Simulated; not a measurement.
A series of calculations on C$_{3}$H$_{7}$B$_{2}$F

**1. Relaxation**

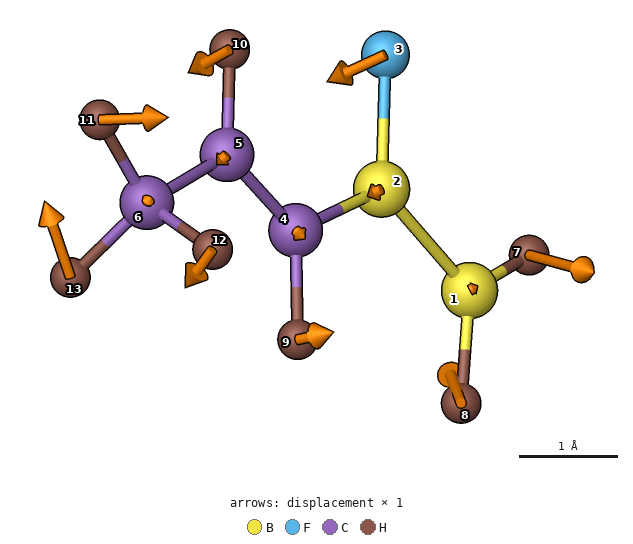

A relaxation of C3H7B2F. The starting structure is drawn; orange arrows show the displacements, at their true length. The two geometries are superimposed by the best rigid fit.

Style: ball-and-stick. Shown from a free direction.

The run was meant to prepare an end point of a later path (torsion) calculation, from a guessed geometry; whether the relaxed structure still is that end point isn't judged here.

These are results of RKS PBE0-D4/def2-SVP, not measurements. Set-up: no spin polarisation; force threshold 0.015 eV/Å; at most 40 steps.

### What did the optimiser do to the structure, and how much energy did it gain?

The energy falls by 0.775 eV in 22 accepted moves (25 points after the start). Largest force component: 3.9 eV/Å at the start, 0.012 eV/Å at the end. The line search rejected the trial steps at points 13, 16, 24 of the run, counted from 0. The forces were under the threshold at step 22 (counted from 0), but the run went on from there. The atom that moves furthest after the best rigid fit is H7 (1.28 Å). Largest moves by element: H 1.28 Å, F 0.72 Å, B 0.19 Å, C 0.16 Å. Some distances before and after: B1–H7 1.130 → 1.212 Å, B2–F3 1.415 → 1.346 Å, C4–C5 1.287 → 1.347 Å, C4–H9 1.153 → 1.098 Å. Bond angles that change, for instance: H7–B1–H8 122.8° → 115.5°, B2–B1–H8 115.0° → 122.2°, B2–C4–C5 126.8° → 121.3°. Among other motions, groups turn about B1–B2 by about 90°, C5–C6 by about 60°. The run took 70 s on 2 threads of Arm Neoverse V2, with other jobs on the host, peak memory 0.27 GiB.

**2. Relaxation**

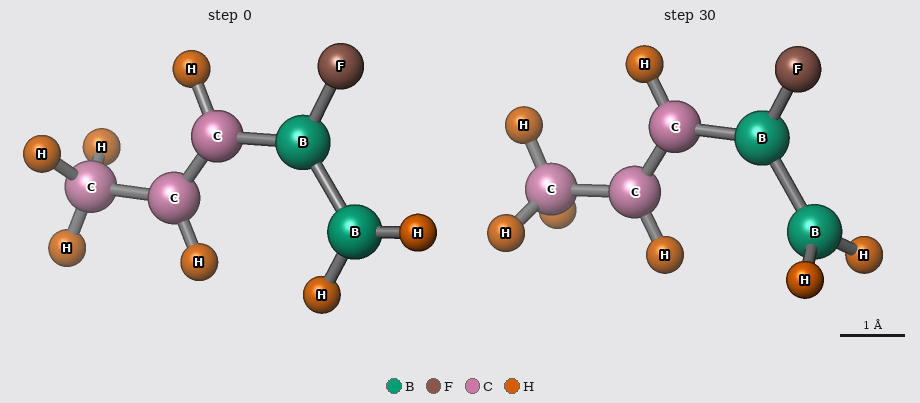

The structure of C$_{3}$H$_{7}$B$_{2}$F before (left) and after (right) a relaxation, at one scale.

The picture is a ball-and-stick view, seen at a tilt.

The run was meant to prepare an end point of a later path (torsion) calculation, from a guessed geometry; whether the relaxed structure still is that end point isn't judged here.

These are results of RKS PBE0-D4/def2-SVP, not measurements. (no spin polarisation; force threshold 0.015 eV/Å; at most 40 steps)

**Summarise the run.**

An H atom moves most after the best rigid fit: 1.57 Å. Largest moves by element: H 1.57 Å, B 0.18 Å, C 0.18 Å, F 0.15 Å. Some distances before and after: B–H 1.130 → 1.212 Å, B–F 1.415 → 1.343 Å, C–C 1.287 → 1.347 Å, C–H 1.153 → 1.099 Å. Bond angles that change, for instance: H–B–H 122.8° → 115.5°, B–B–H 115.0° → 122.3°, B–C–C 126.8° → 121.7°. Among other motions, groups turn about B–B by about 90°, C–C by about 60°. Over 28 accepted moves (30 points after the start) the energy falls by 71.7 kJ/mol. Largest force component: 5.6 eV/Å at the start, 0.0058 eV/Å at the end. The line search rejected the trial steps at points 9, 27 of the run, counted from 0.

**3. Path**

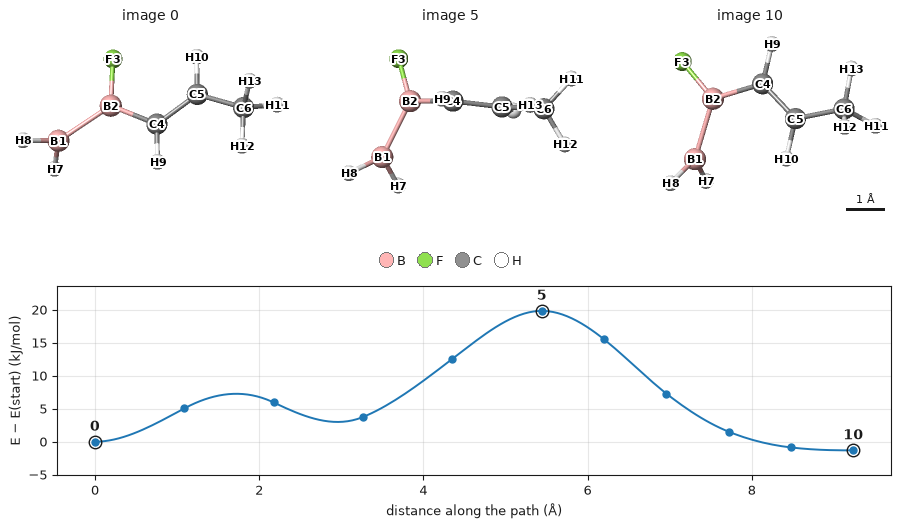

A search for the minimum-energy path of C$_{3}$H$_{7}$B$_{2}$F by the nudged elastic band. Images are numbered from 0 (start) to 10 (end). Style: ball-and-stick. Shown at a tilt.

All numbers below come from an electronic-structure code, RKS PBE0-D4/def2-SVP. Settings: 9 movable images; climbing image; force threshold 0.03 eV/Å; iteration limit 60; starting path through a guess of the saddle point.

What happens along the path, and what is the barrier?

The path has more than one stage, and so few images may leave a stage unresolved. No bond forms or breaks between the ends. Among the angles between lasting bonds that change up to the highest image: B1–B2–C4 124.0° → 115.6°, B1–B2–F3 118.8° → 124.7°. The highest point, image 5, lies 19.8 kJ/mol above the start and 21.1 kJ/mol above the end; the end is at −1.3 kJ/mol relative to the start. The profile has 2 maxima (images 2, 5) with a dip at image 3 (+3.8 kJ/mol), so the process runs in steps. The band converged in 49 iterations. The largest component of the band force went from 320 to 0.03 eV/Å. The climbing image converged on the top of the path. Its vibrational analysis gives one imaginary mode (121i cm⁻¹), as a transition state must have.

Cost: 19 min on 2 threads of Arm Neoverse V2, with other jobs on the host, peak memory 0.28 GiB.
